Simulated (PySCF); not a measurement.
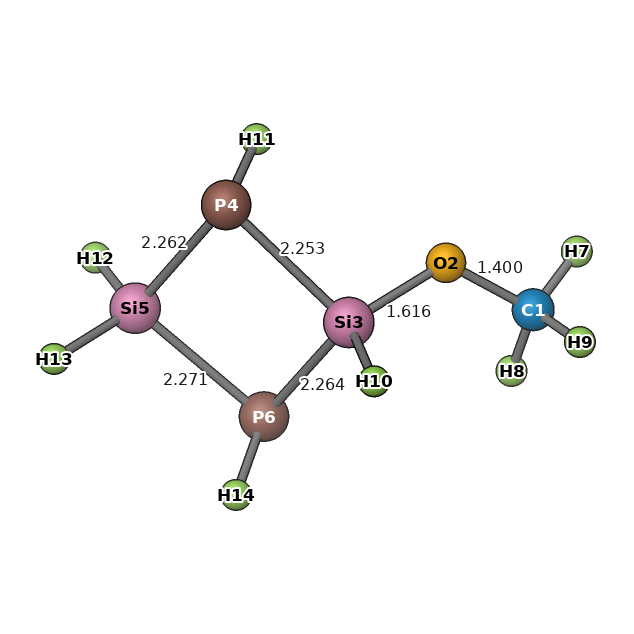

Bond lengths are marked in Å; every bond is drawn as one stick. The geometry was computed by an optimisation with GFN2-xTB. No frequency run is at hand to confirm it as a minimum.

Question: Which of the marked bonds are single, double, triple or aromatic?

Answer: C1–O2 single; O2–Si3 single; Si3–P4 single; Si3–P6 single; P4–Si5 single; Si5–P6 single.

Question: Write the SMILES.

Answer: CO[SiH]1P[SiH2]P1

Timing: the TDDFT PBE0/def2-SVPD run behind this (14 atoms in its input) took 28 s of wall time on one thread (processor not recorded).
